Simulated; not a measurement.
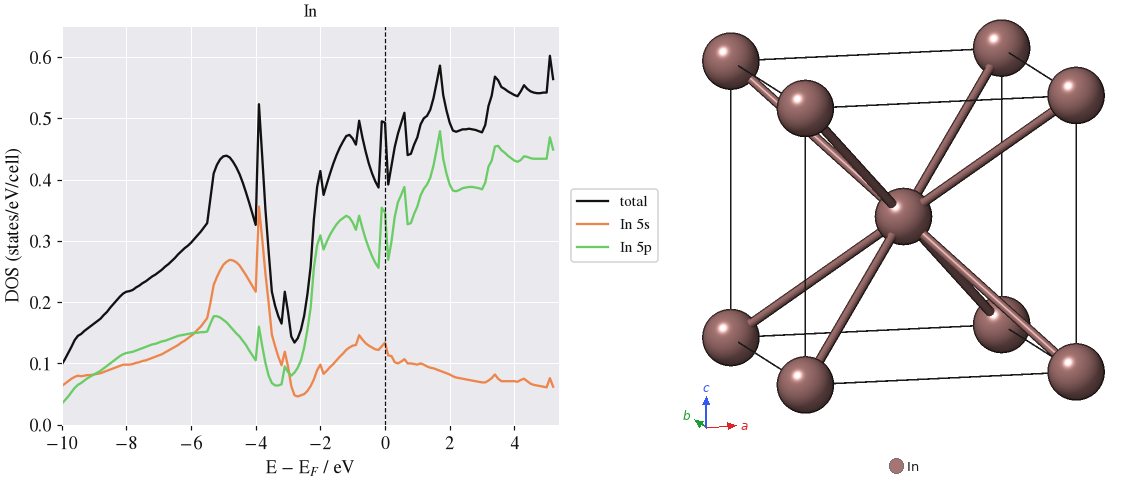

Density of states, beside the structure. Energies are counted from the Fermi level. The partial curves are projected on Löwdin-orthogonalised atomic shells.

Structure: In, space group Im-3m, 1 atom in the cell, bcc type.

DFT HSE06, scalar-relativistic, plane waves, PAW, no spin polarisation, 8×8×8 k mesh, 600 eV cutoff.

Q: What is the density of states at the Fermi level?

A: It is a metal. The density of states at the Fermi level is about 0.44 per eV and cell (mean within 0.25 eV).

Q: Which states dominate at the Fermi level?

A: By projected weight, the states within 0.3 eV of the Fermi level are In 5p (70 %) and In 5s (30 %).

Timing: the HSE06 single point behind this took 1.7 min of wall time on 4 threads (processor not recorded). The program was a development build.
